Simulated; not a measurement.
# Al on the Si site in Si: how the atoms around it move

Al on the Si site in Si, a crystal with space group Fd3̄m: charge state −1, in a supercell of 64 atoms whose total spin moment was set to 2 μB. The atoms were relaxed with PBE.

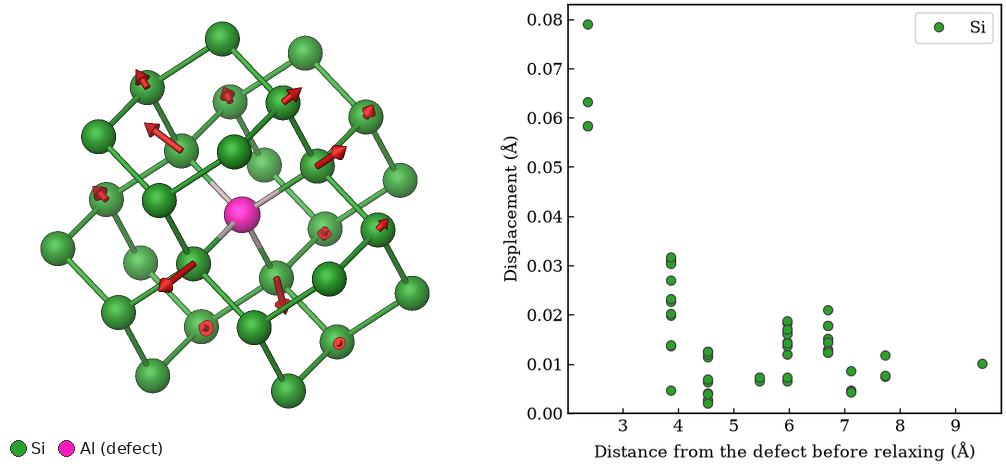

Left: the surroundings of the defect before relaxing, with arrows 19 times as long as the displacements. Right: how far each other atom moves.

The nearest neighbours of the Al atom are four Si. Their distance from it grows from 2.37 to 2.43 Å on average. The largest displacement of another atom is 0.08 Å; beyond 5.5 Å, half the shortest distance between a defect and its periodic image, no atom moves by more than 0.03 Å.

Cost of the run (relaxation of atoms, PBE, spin-polarised, AlSi63, 64 atoms, charge -1, k-mesh 1×1×1, cutoff 420 eV): 70 s of wall time on 4 threads of Arm Neoverse V2, shared host.
